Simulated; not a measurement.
# Honeycomb BAs bilayer (AA') in a perpendicular field

Wanted: the out-of-plane response of the honeycomb BAs bilayer (AA'). A positive field points along +c.

Main program and level: unnamed code; plane-wave DFT, PBE-D3(BJ), built-in PAW.

## (1) Set-up

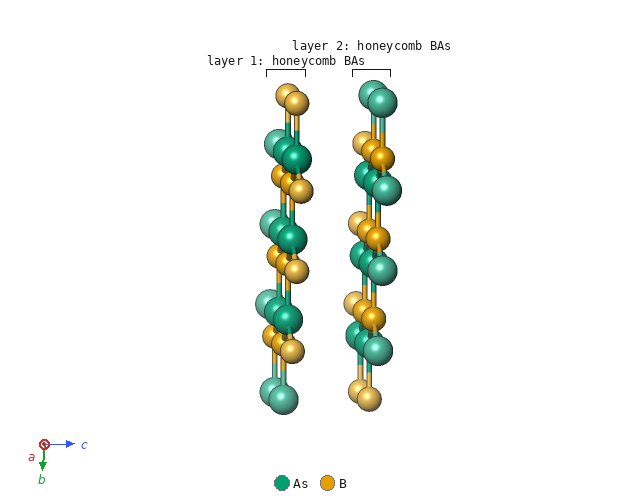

Start, viewed from the side, with the c axis across the page; arsenic teal, boron orange. 2×3×1 cells are drawn. Some periodic images of atoms are drawn too.

The cell holds 4 atoms: 2 As and 2 B. Its edges and angles: a = 3.390 Å, b = 3.390 Å, c = 37.000 Å, α = 90.0°, β = 90.0°, γ = 120.0°. Regions: layer 1: honeycomb BAs, 2 atoms (1 As and 1 B); layer 2: honeycomb BAs, 2 atoms (1 As and 1 B). Vacuum lies along c.

## (2) Relaxing the slab

The starting cell is a guess, so the in-plane lattice and the atoms are relaxed first, with the slab cut off from its images along the normal.

Contents of input.yaml:

```yaml
crystal:
  lattice:
    - [3.39, 0.0, 0.0]
    - [-1.695, 2.9358261188, 0.0]
    - [0.0, 0.0, 36.9999999988]
  atoms:
    - { symbol: As, position: [0.6666666667, 0.3333333333, 0.4594594595] }
    - { symbol: B, position: [0.3333333333, 0.6666666667, 0.4594594595] }
    - { symbol: As, position: [0.3333333333, 0.6666666667, 0.5405405405] }
    - { symbol: B, position: [0.6666666667, 0.3333333333, 0.5405405405] }
  periodic: [true, true, false]
kpoints:
  mp_grid: { grid: [12, 12, 1] }
hamiltonian:
  xc: pbe
  dispersion: d3bj
scf:
  occupations: { method: fermi_dirac, width: 0.05 }
  convergence: { dr2_threshold: 1.0e-09 }
relax:
  f_tol: 0.004
  max_steps: 90
  cell: {}
output:
  write_potential: true
  write_density: true
  volumetric_format: npy
```

The run is started by

```console
$ dft run input.yaml --threads 2 --pin off --max-ram 3072MiB --backend cpu --events-out ev --progress --plain --runs-dir out
```

Numbers of over 12 decimals in the logs are rounded to 6 here.

Output:

```text
Warning: relax.cell: scf.convergence.dr2_threshold = 1e-9 eV is looser than the 2.36686390645e-10 eV advised for a relaxation that steers and ends on the stress (1e-10 eV for each atom of the cell: 4, times the square of relax.cell.stress_2d_tol = 0.05 N/m over 13.0 Å (the atoms' height at the walk's start and 5 Å past either face), 3.846e-2 GPa, over a crystal's default 0.05). What an SCF threshold leaves in a stress goes as its square root, and in the free energy as the threshold itself, and one threshold admits the most on a small cell: [figures from the program's tests cut] Set scf.convergence.dr2_threshold to 2.36686390645e-10 eV or tighter. [rest of the remark cut]
Engine: dft, aarch64-unknown-linux-gnu
Pseudopotentials: kind: paw
Pseudopotential: As, paw, valence charge 15, recommended cutoff 420 eV (normal), As.paw
Pseudopotential: B, paw, valence charge 3, recommended cutoff 420 eV (normal), B.paw
Functional definition: PBE
  parameter kappa = 0.804
  parameter beta = 0.066725
  exchange = pbe_x(kappa = kappa, mu = beta*pi^2/3)
  correlation = pbe_c(beta = beta)
Crystal: 4 atoms, lattice volume = 368.241 Å³
Basis set: ecut = 420 eV, 7227 PW (Γ), exchange–correlation on 48×48×500 points (8 copies of the dense FFT grid, shifted against one another)
Bands: 22, of which v1, the nominal top of the filled ones, is band 18 counted from 1 (17 counted from 0)
Symmetry: 12 space group operations
Space group: P-3m1 (ITA 164), of the structure as read, at distance tolerance 7.2e-5 Å
k-points: 19 of 144
Non-local potential: As, projectors of the file, l = 0: 2, l = 1: 2, l = 2: 3, l = 3: 1
Non-local potential: B, projectors of the file, l = 0: 2, l = 1: 2, l = 2: 1
PAW form: soft (Blöchl's): semilocal exchange-correlation on the pseudo side does not see the compensation charge
PAW one-centre angular grid: As, 590 points (default); XC on 64 Gauss nodes
PAW one-centre angular grid: B, 110 points (default); XC on 64 Gauss nodes
Initial density: superposition of atomic densities (neutral atoms: chi_scale 0, normalization atom), corrected by the library's trained network
Initial wavefunctions: pseudopotential atomic-orbital guess
Functional: x = pbe(κ = 0.804, μ = 0.219515), c = pbe(β = 0.066725)
SCF iter   1: F=—  HF=-10022.987469 eV  |F-HF|=—  |Δ(HF+E_count)|=         —  Δρ=1.54e-3  dr2=1.90e-2  ethr=1.77e-3  ⟨swp⟩=12.2  Hψ=2903  notcnv=0
preconditioner: auto → LDOS  [insulator: Δε(μ)=0.442 eV  Ē_g=9.550 eV  σ=0.050 eV  W_gap=0.98  n_scr=20 (ndim 8)  ℏωp=7.7 eV  f_vac=0.800  D(μ)=0.10/eV (n_scr^D=2)  ε∞_Penn≈1.7  β→1.0]
SCF iter   2: F=—  HF=-10022.985260 eV  |F-HF|=—  |Δ(HF+E_count)|=   2.21e-3  Δρ=1.03e-3  dr2=1.28e-2  ethr=5.28e-5  ⟨swp⟩=4.5  Hψ=1345  notcnv=0
SCF iter   3: F=—  HF=-10022.982322 eV  |F-HF|=—  |Δ(HF+E_count)|=   2.94e-3  Δρ=2.18e-4  dr2=6.98e-4  ethr=3.54e-5  ⟨swp⟩=4.4  Hψ=996  notcnv=0
SCF iter   4: F=—  HF=-10022.982193 eV  |F-HF|=—  |Δ(HF+E_count)|=   1.30e-4  Δρ=5.91e-5  dr2=1.68e-5  ethr=1.94e-6  ⟨swp⟩=3.0  Hψ=681  notcnv=0
SCF iter   5: F=—  HF=-10022.982196 eV  |F-HF|=—  |Δ(HF+E_count)|=   2.98e-6  Δρ=1.36e-5  dr2=1.80e-6  ethr=4.66e-8  ⟨swp⟩=3.4  Hψ=989  notcnv=0
SCF iter   6: F=—  HF=-10022.982160 eV  |F-HF|=—  |Δ(HF+E_count)|=   3.56e-5  Δρ=2.56e-6  dr2=2.72e-8  ethr=5.00e-9  ⟨swp⟩=3.6  Hψ=875  notcnv=0
SCF iter   7: F=—  HF=-10022.982160 eV  |F-HF|=—  |Δ(HF+E_count)|=   1.51e-7  Δρ=6.05e-7  dr2=1.35e-9  ethr=7.55e-11  ⟨swp⟩=3.5  Hψ=981  notcnv=0
SCF iter   8: F=-10022.982160 eV  HF=-10022.982160 eV  |F-HF|=1.54e-9  |Δ(HF+E_count)|=   1.79e-8  Δρ=9.19e-8  dr2=2.42e-11  ethr=2.78e-12  ⟨swp⟩=11.1  Hψ=3025  notcnv=0
SCF 1 converged in 8 iterations: F = -10022.982160 eV  dr2 = 2.42e-11
  greatest PAW one-centre occupation: 0.999 electrons in one spin orbital (limit 2), on the As atom at site 2 (counted from 0), in its partial waves of l = 2
relax step   1: F+E_penalty+E_count = -10022.98216008 eV  Δ(F+E_penalty+E_count) = +0.000e0 eV  max|allowed force component| = 6.461e-1 eV/Å  Δτ_max = 0.0000 Å  P = -0.979 N/m  Ω = 368.241 Å³  fix = [c, alpha, beta]  reactions: c +0.000 N/m  (8 SCF iters, accepted)
Crystal: 4 atoms, lattice volume = 367.207 Å³
Basis set: ecut = 420 eV, 7203 PW (Γ), exchange–correlation on 48×48×500 points (8 copies of the dense FFT grid, shifted against one another)
Initial density: handed on by an earlier stage of this run
Initial wavefunctions: those handed on with the density
iter 1 solved again at ethr=6.03e-4 eV; its pass at ethr=3.10e-3 eV (dr2=2.17e-1 eV) is discarded
SCF iter   1: F=—  HF=-10023.255097 eV  |F-HF|=—  |Δ(HF+E_count)|=         —  Δρ=7.12e-3  dr2=2.23e-1  ethr=6.03e-4  ⟨swp⟩=2.0  Hψ=3241  notcnv=0
preconditioner: auto → Resta (q_TF=auto, 1.853 Å⁻¹)  ε∞=1.7  [insulator: Δε(μ)=0.575 eV  Ē_g=9.543 eV  σ=0.050 eV  W_gap=0.99  n_scr=20 (ndim 8)  ℏωp=7.8 eV  f_vac=0.786  D(μ)=0.02/eV (n_scr^D=0)  ε∞_Penn≈1.7  vacuum switching on, ρ_ref=6.6e-3 e/Å³]
SCF iter   2: F=—  HF=-10023.216552 eV  |F-HF|=—  |Δ(HF+E_count)|=   3.85e-2  Δρ=2.78e-3  dr2=3.21e-2  ethr=6.03e-4  ⟨swp⟩=4.1  Hψ=776  notcnv=0  defer=1
SCF iter   3: F=—  HF=-10023.213545 eV  |F-HF|=—  |Δ(HF+E_count)|=   3.01e-3  Δρ=1.54e-3  dr2=5.50e-3  ethr=8.90e-5  ⟨swp⟩=3.3  Hψ=767  notcnv=0
SCF iter   4: F=—  HF=-10023.214401 eV  |F-HF|=—  |Δ(HF+E_count)|=   8.56e-4  Δρ=2.46e-4  dr2=2.54e-4  ethr=1.53e-5  ⟨swp⟩=2.9  Hψ=669  notcnv=0
SCF iter   5: F=—  HF=-10023.214470 eV  |F-HF|=—  |Δ(HF+E_count)|=   6.87e-5  Δρ=8.38e-5  dr2=3.39e-5  ethr=7.05e-7  ⟨swp⟩=3.0  Hψ=709  notcnv=0
SCF iter   6: F=—  HF=-10023.214470 eV  |F-HF|=—  |Δ(HF+E_count)|=   6.45e-7  Δρ=2.01e-5  dr2=2.04e-6  ethr=9.42e-8  ⟨swp⟩=3.1  Hψ=917  notcnv=0
SCF iter   7: F=—  HF=-10023.214434 eV  |F-HF|=—  |Δ(HF+E_count)|=   3.64e-5  Δρ=7.05e-6  dr2=1.30e-7  ethr=5.66e-9  ⟨swp⟩=3.0  Hψ=866  notcnv=0
SCF iter   8: F=—  HF=-10023.214434 eV  |F-HF|=—  |Δ(HF+E_count)|=   3.43e-7  Δρ=1.14e-6  dr2=4.95e-9  ethr=3.62e-10  ⟨swp⟩=2.9  Hψ=715  notcnv=0
SCF iter   9: F=-10023.214434 eV  HF=-10023.214434 eV  |F-HF|=1.38e-10  |Δ(HF+E_count)|=   1.30e-8  Δρ=1.82e-7  dr2=9.29e-11  ethr=2.78e-12  ⟨swp⟩=12.0  Hψ=3259  notcnv=0
SCF 2 converged in 9 iterations: F = -10023.214434 eV  dr2 = 9.29e-11
relax step   2: F+E_penalty+E_count = -10023.21443439 eV  Δ(F+E_penalty+E_count) = -2.323e-1 eV  max|allowed force component| = 2.763e-1 eV/Å  Δτ_max = 0.1948 Å  P = -1.214 N/m  Ω = 367.207 Å³  energy of the carried Pulay correction = +9.795e-5 eV  fix = [c, alpha, beta]  reactions: c -0.000 N/m  (9 SCF iters, accepted)
Crystal: 4 atoms, lattice volume = 366.280 Å³
iter 1 solved again at ethr=9.67e-4 eV; its pass at ethr=3.10e-3 eV (dr2=3.48e-1 eV) is discarded
SCF iter   1: F=—  HF=-10023.396236 eV  |F-HF|=—  |Δ(HF+E_count)|=         —  Δρ=9.16e-3  dr2=3.59e-1  ethr=9.67e-4  ⟨swp⟩=2.0  Hψ=3186  notcnv=0
preconditioner: auto → Resta (q_TF=auto, 1.853 Å⁻¹)  ε∞=1.7  [insulator: Δε(μ)=0.815 eV  Ē_g=9.551 eV  σ=0.050 eV  W_gap=1.00  n_scr=20 (ndim 8)  ℏωp=7.8 eV  f_vac=0.775  D(μ)=0.00/eV (n_scr^D=0)  ε∞_Penn≈1.7  vacuum switching on, ρ_ref=6.6e-3 e/Å³]
SCF iter   2: F=—  HF=-10023.330408 eV  |F-HF|=—  |Δ(HF+E_count)|=   6.58e-2  Δρ=3.57e-3  dr2=5.20e-2  ethr=9.67e-4  ⟨swp⟩=4.1  Hψ=786  notcnv=0
SCF iter   3: F=—  HF=-10023.324808 eV  |F-HF|=—  |Δ(HF+E_count)|=   5.60e-3  Δρ=1.92e-3  dr2=8.42e-3  ethr=1.45e-4  ⟨swp⟩=3.5  Hψ=780  notcnv=0
SCF iter   4: F=—  HF=-10023.325751 eV  |F-HF|=—  |Δ(HF+E_count)|=   9.43e-4  Δρ=2.80e-4  dr2=3.72e-4  ethr=2.34e-5  ⟨swp⟩=2.8  Hψ=684  notcnv=0
SCF iter   5: F=—  HF=-10023.325827 eV  |F-HF|=—  |Δ(HF+E_count)|=   7.60e-5  Δρ=9.93e-5  dr2=4.16e-5  ethr=1.03e-6  ⟨swp⟩=2.9  Hψ=689  notcnv=0
SCF iter   6: F=—  HF=-10023.325848 eV  |F-HF|=—  |Δ(HF+E_count)|=   2.02e-5  Δρ=2.45e-5  dr2=2.74e-6  ethr=1.16e-7  ⟨swp⟩=3.1  Hψ=921  notcnv=0
SCF iter   7: F=—  HF=-10023.325810 eV  |F-HF|=—  |Δ(HF+E_count)|=   3.74e-5  Δρ=7.70e-6  dr2=1.69e-7  ethr=7.62e-9  ⟨swp⟩=2.9  Hψ=852  notcnv=0
SCF iter   8: F=—  HF=-10023.325811 eV  |F-HF|=—  |Δ(HF+E_count)|=   4.60e-7  Δρ=1.42e-6  dr2=8.22e-9  ethr=4.69e-10  ⟨swp⟩=3.3  Hψ=766  notcnv=0
SCF iter   9: F=-10023.325811 eV  HF=-10023.325811 eV  |F-HF|=1.31e-10  |Δ(HF+E_count)|=   2.49e-8  Δρ=2.09e-7  dr2=1.85e-10  ethr=2.78e-12  ⟨swp⟩=11.7  Hψ=3143  notcnv=0
SCF 3 converged in 9 iterations: F = -10023.325811 eV  dr2 = 1.85e-10
relax step   3: F+E_penalty+E_count = -10023.32581072 eV  Δ(F+E_penalty+E_count) = -1.114e-1 eV  max|allowed force component| = 1.045e-1 eV/Å  Δτ_max = 0.2000 Å  P = -0.967 N/m  Ω = 366.280 Å³  energy of the carried Pulay correction = +1.860e-4 eV  fix = [c, alpha, beta]  reactions: c -0.000 N/m  (9 SCF iters, accepted)
[...]
relax step   4: F+E_penalty+E_count = -10023.34574806 eV  Δ(F+E_penalty+E_count) = -1.994e-2 eV  max|allowed force component| = 1.952e-2 eV/Å  Δτ_max = 0.2000 Å  P = +0.847 N/m  Ω = 362.454 Å³  energy of the carried Pulay correction = +5.520e-4 eV  fix = [c, alpha, beta]  reactions: c +0.000 N/m  (9 SCF iters, accepted)
[...]
relax step   5: F+E_penalty+E_count = -10023.34688152 eV  Δ(F+E_penalty+E_count) = -1.133e-3 eV  max|allowed force component| = 2.368e-2 eV/Å  Δτ_max = 0.0307 Å  P = +0.087 N/m  Ω = 364.069 Å³  energy of the carried Pulay correction = +3.971e-4 eV  fix = [c, alpha, beta]  reactions: c +0.000 N/m  (8 SCF iters, accepted)
[...]
relax step   6: F+E_penalty+E_count = -10023.34734793 eV  Δ(F+E_penalty+E_count) = -4.664e-4 eV  max|allowed force component| = 1.021e-3 eV/Å  Δτ_max = 0.0184 Å  P = -0.021 N/m  Ω = 364.317 Å³  energy of the carried Pulay correction = +3.733e-4 eV  fix = [c, alpha, beta]  reactions: c -0.000 N/m  (7 SCF iters, accepted)
Initial wavefunctions: pseudopotential atomic-orbital guess (no wavefunctions were taken with the density)
iter 1 solved again at ethr=1.18e-7 eV; its pass at ethr=3.10e-3 eV (dr2=4.24e-5 eV) is discarded
SCF iter   1: F=—  HF=-10023.347056 eV  |F-HF|=—  |Δ(HF+E_count)|=         —  Δρ=7.37e-6  dr2=2.37e-8  ethr=1.18e-7  ⟨swp⟩=6.3  Hψ=4639  notcnv=0
preconditioner: auto → Resta (q_TF=auto, 1.855 Å⁻¹)  ε∞=1.7  [insulator: Δε(μ)=1.040 eV  Ē_g=9.589 eV  σ=0.050 eV  W_gap=1.00  n_scr=20 (ndim 8)  ℏωp=7.8 eV  f_vac=0.771  D(μ)=0.00/eV (n_scr^D=0)  ε∞_Penn≈1.7  vacuum switching on, ρ_ref=6.7e-3 e/Å³]
SCF iter   2: F=—  HF=-10023.347009 eV  |F-HF|=—  |Δ(HF+E_count)|=   4.75e-5  Δρ=3.92e-6  dr2=8.12e-9  ethr=6.58e-11  ⟨swp⟩=4.0  Hψ=1222  notcnv=0
SCF iter   3: F=—  HF=-10023.347009 eV  |F-HF|=—  |Δ(HF+E_count)|=   4.35e-8  Δρ=9.18e-7  dr2=1.81e-9  ethr=2.25e-11  ⟨swp⟩=2.8  Hψ=617  notcnv=0
SCF iter   4: F=-10023.347009 eV  HF=-10023.347009 eV  |F-HF|=2.73e-11  |Δ(HF+E_count)|=   1.23e-9  Δρ=2.19e-7  dr2=3.21e-11  ethr=2.78e-12  ⟨swp⟩=14.5  Hψ=3266  notcnv=0
SCF 7 converged in 4 iterations: F = -10023.347009 eV  dr2 = 3.21e-11
relax step   7: F+E_penalty+E_count = -10023.34700887 eV  Δ(F+E_penalty+E_count) = +3.391e-4 eV  max|allowed force component| = 1.029e-3 eV/Å  Δτ_max = 0.0000 Å  P = -0.026 N/m  Ω = 364.317 Å³  fix = [c, alpha, beta]  reactions: c -0.000 N/m  stress off target by 2.61e-2 N/m on what of the cell is left free  SCF on the basis re-selected at this cell (its energy is not comparable with the rows above)  (4 SCF iters)
basis re-selected at this cell: Δ(F+E_penalty+E_count) = +3.391e-4 eV, ΔP = -0.005 N/m vs the last step (what re-selecting the basis moved, of the pressure what is left beyond the Pulay correction that the steps carried, after the strain that the cell walked since its last selection, with what the two solves' SCF thresholds leave and, on support functions, any second-order correction that the steps lacked; it is no m [...]
WARN: The input density's exchange-correlation potential varies sharply where the density is thin. Do not read a vacuum level from v_tot or v_xc, or from such a field of the output density. On a cell that repeats whose density bears no net charge and no dipole along the vacuum's axis use v_es (v_loc + v_h of the components); under efield.dipole_correction with no amplitude use v_es + v_field, which holds any external [...]
SCF converged after 4 iterations
Free energy (F): -10023.347009 eV
Harris-Foulkes:  -10023.347009 eV  (|F-HF|=2.73e-11)
Internal energy: -10023.347002 eV  (E = F + TS)
E sigma→0 (E₀):  -10023.347005 eV
Entropy (-TS):   -0.000007 eV (-0.002 meV/atom)
Fermi energy:    -4.564181 eV
--- Per-component energies (eV) ---
  E_band       = -984.421416
  E_kinetic    = 299.559783
  E_local      = -86280.597187  (includes V_loc(G=0)·N_el)
  E_nonlocal   = -1315.094774
  E_hartree    = 43044.168721
  E_xc         = -219.824082
  E_vxc        = -231.038619  (∫ρ·V_xc dr)
  E_paw        = -3830.311507  (= ΣΔE_a)
  E_vpaw       = 454.411875  (= ΣTr[D̂ρ^β])
  E_aug_tail   = 0.000008  (compensation charges beyond the density's cutoff)
  E_ewald      = 38279.446560
  E_disp       = -0.694525  (pairwise vdW)
  E_smearing   = -0.000007  (= −TS)
  E_closure    = -0.000000  (closes the sum)
  Σ components = -10023.347009   (vs F -10023.347009, Δ=0.00e0)
--- Forces (eV/Å), atoms counted from 1 ---
  atom   1  As     0.00000000     0.00000000     0.00102873
  atom   2  B     -0.00000000    -0.00000000    -0.00085743
  atom   3  As     0.00000000    -0.00000000    -0.00102873
  atom   4  B      0.00000000     0.00000000     0.00085743
  max |Σ_I F_I| component: 5.78e-19 eV/Å
--- 2D stress c σ (N/m, compression-positive) ---
       -0.026109      -0.000000      -0.000000
       -0.000000      -0.026109       0.000000
       -0.000000       0.000000      -0.000000
  P = ½ c Tr σ = -0.0261 N/m
--- Band table (eV; the first three rows and the last of 19) ---
  k-point 0: bands = [... 14 lower, -6.4689, -6.4689, -6.4325, -6.4325, -1.3054, -1.1508, -0.9407, -0.6187]
  k-point 1: bands = [... 14 lower, -7.1084, -7.0619, -6.6823, -6.6439, -1.1873, -0.9893, -0.8399, -0.5056]
  k-point 2: bands = [... 14 lower, -8.4366, -8.0133, -7.1760, -7.1341, -1.2795, -1.1660, -0.8080, -0.1642]
  k-point 18: bands = [... 14 lower, -10.9982, -10.9152, -5.0772, -5.0772, -4.0370, -4.0370, 0.7799, 1.7560]
  the weakly bound empty levels are not read free of the cell's end (no_gap_told)
--- Relaxed structure (6 steps of the walk, 6 accepted, 1 SCFs on fresh bases) ---
  F+E_penalty+E_count = -10023.34700887 eV   max|allowed force component| = 1.029e-3 eV/Å   (the final SCF, on the basis selected at the relaxed cell)
  cell:  # Å, volume = 364.3175 Å³
    - [3.371893, 0.0, 0]
    - [-1.685947, 2.920145, 0]
    - [0, 0, 36.9999999988]
  atoms:
    - { symbol: As, position: [0.666667, 0.333333, 0.445580] }
    - { symbol: B, position: [0.333333, 0.666667, 0.445441] }
    - { symbol: As, position: [0.333333, 0.666667, 0.554420] }
    - { symbol: B, position: [0.666667, 0.333333, 0.554559] }
```

The job ended after 67 s (2 threads of Arm Neoverse N1, shared host; peak memory 0.6 GiB).

Relaxation path:

```
step  energy less that of the first step (eV)  largest force component (eV/Å)  volume (Å³)
   1                                   0.0000                          0.6461       368.24
   2                                  -0.2323                          0.2763       367.21
   3                                  -0.3437                          0.1045       366.28
   4                                  -0.3636                          0.0195       362.45
   5                                  -0.3647                          0.0237       364.07
   6                                  -0.3652                          0.0010       364.32
  7*                                  -0.3648                          0.0010       364.32
```

Relaxation steps marked * repeat the geometry before them on a plane-wave basis chosen anew for their cell, so energy and pressure can jump there.

The run keeps the 12 symmetry operations that it works with, so distortions that break them were not tested.

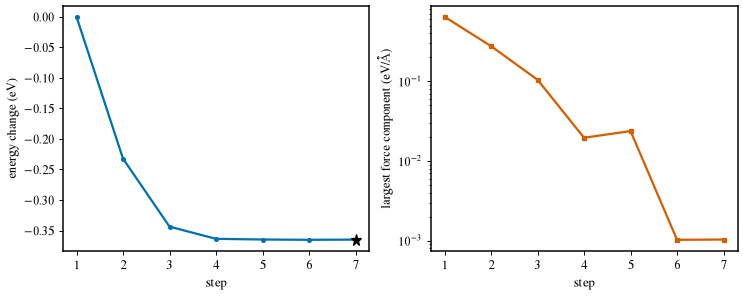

Energy and largest force along the relaxation. Stars mark steps on a basis chosen anew.

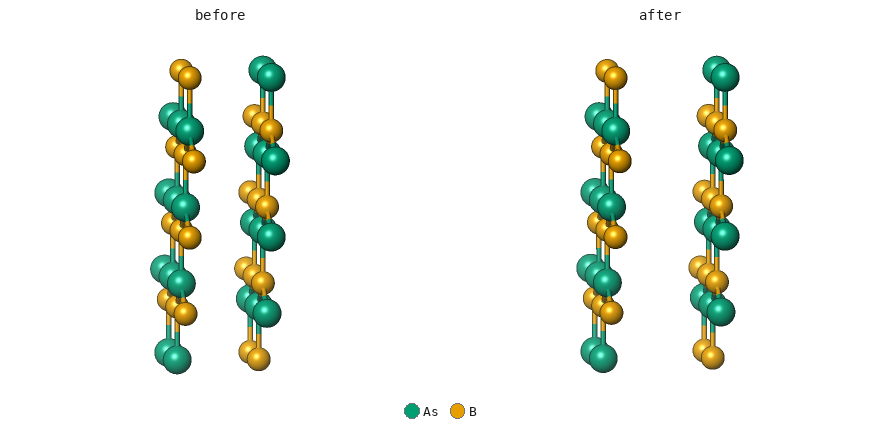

The structure before and after the relaxation, drawn at the same scale.

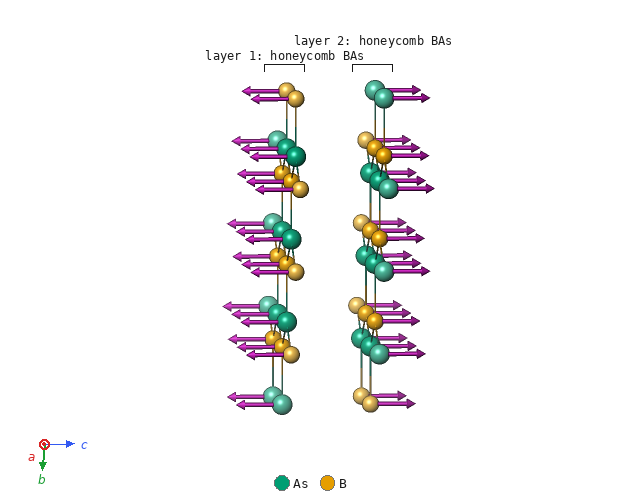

Displacements in the relaxation, exaggerated, measured against the changing cell; the longest in the cell stands for 0.52 Å. 2×3×1 cells are drawn. Some periodic images of atoms are drawn too.

| cell as run | before | after | change |
| --- | --- | --- | --- |
| a (Å) | 3.390 | 3.372 | -0.5 % |
| b (Å) | 3.390 | 3.372 | -0.5 % |

The atoms that moved most (Å, along periodic axes as changes of fractional coordinates times the final cell, across vacuum about the mean position):

```
atom     dx     dy      dz  length
  B4  0.000  0.000   0.519   0.519
  B2  0.000  0.000  -0.519   0.519
 As3  0.000  0.000   0.514   0.514
 As1  0.000  0.000  -0.514   0.514
```

Final coordinates:

```xyz
4
Lattice="3.3719 0.0000 0.0000 -1.6859 2.9201 0.0000 0.0000 0.0000 37.0000" Properties=species:S:1:pos:R:3
As    1.6859    0.9734   16.4865
B     0.0000    1.9468   16.4813
As    0.0000    1.9468   20.5135
B     1.6859    0.9734   20.5187
```

The lattice constant a goes from 3.390 to 3.372 Å.

(Continued in part 2 of 3.)

[Logs are printed without paths, hosts, clocks, repeated set-up lines and the standing remarks that a program may print on its own settings, such as how far it seeks lower states.]

[Hosts, paths, dates, database ids (printed as entryN), source tags and the programs' standing remarks are cut or masked in the printed files.]

[Maps of the electrostatic potential energy from the program leave out the sawtooth potential of an applied field or a dipole correction, so their vacuum need not be flat; planar profiles and work functions include it.]
